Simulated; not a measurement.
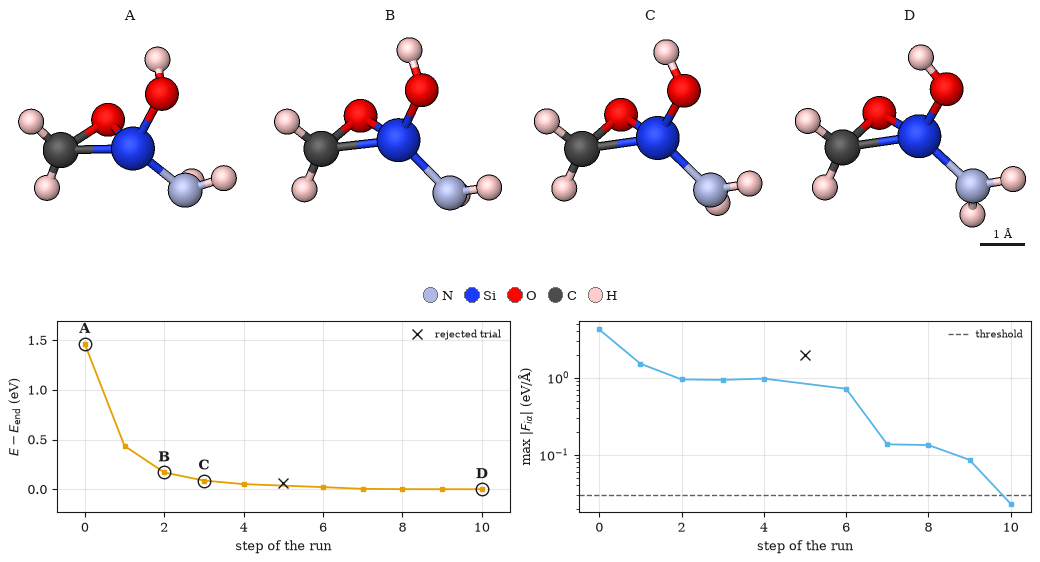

Frames of a relaxation of CH5NO2Si (coarse preliminary run), marked on the history of the run. A ball-and-stick model, seen at a tilt.

The start comes from a force field.

Method: RKS PBE-D4/def2-SVP.

The input:
```yaml
crystal:
  periodic: [false, false, false]
  atoms:
    - {symbol: N, position_ang: [0.143000, 1.361400, 0.968800]}
    - {symbol: Si, position_ang: [0.338000, -0.122200, 0.326500]}
    - {symbol: O, position_ang: [-0.319600, -1.201600, 1.361900]}
    - {symbol: C, position_ang: [0.655400, -0.405000, -1.444000]}
    - {symbol: O, position_ang: [-0.710400, -0.114700, -0.971800]}
    - {symbol: H, position_ang: [-0.195600, 1.318100, 1.923900]}
    - {symbol: H, position_ang: [-0.680500, 1.805100, 0.477000]}
    - {symbol: H, position_ang: [-1.053200, -1.621400, 1.047500]}
    - {symbol: H, position_ang: [0.791100, -1.413300, -1.709400]}
    - {symbol: H, position_ang: [1.115000, 0.342400, -1.977500]}
basis:
  gaussian: {orbitals: def2-SVP}
hamiltonian: {xc: pbe, dispersion: d4}
relax: {f_tol: 0.03, max_steps: 200}
```

Run as
```bash
dft run in.yaml --threads 4 --pin off --events-out ev --progress --plain --max-ram 10444MiB
```

Describe the path.

Answer. H7 moves most after the best rigid fit: 0.79 Å. By element the largest moves are H 0.79 Å, Si 0.49 Å, O 0.36 Å, N 0.22 Å, C 0.09 Å. Near-neighbour distances that change, for instance: C4–H10 1.027 → 1.109 Å, N1–Si2 1.628 → 1.706 Å, O3–H8 0.902 → 0.972 Å, C4–H9 1.051 → 1.110 Å. Among the angles between lasting bonds that change: N1–Si2–O5 103.2° → 121.1°, O3–Si2–O5 104.1° → 120.3°, Si2–N1–H7 107.0° → 121.9°. Over 9 accepted moves (10 points after the start) the energy falls by 1.461 eV. The largest force component goes from 4.2 to 0.023 eV/Å. The line search rejected the trial step at point 5 of the run, counted from 0. Cost: 12 s on 4 threads of Intel Xeon Platinum 8375C @ 2.90GHz, on a shared host. From step 0 to 2: H8 moves most (0.38 Å), energy −1.292 eV. From step 2 to 3: H7 moves most (0.20 Å), energy −0.082 eV. From step 3 to 10: H7 moves most (0.34 Å), energy −0.087 eV.
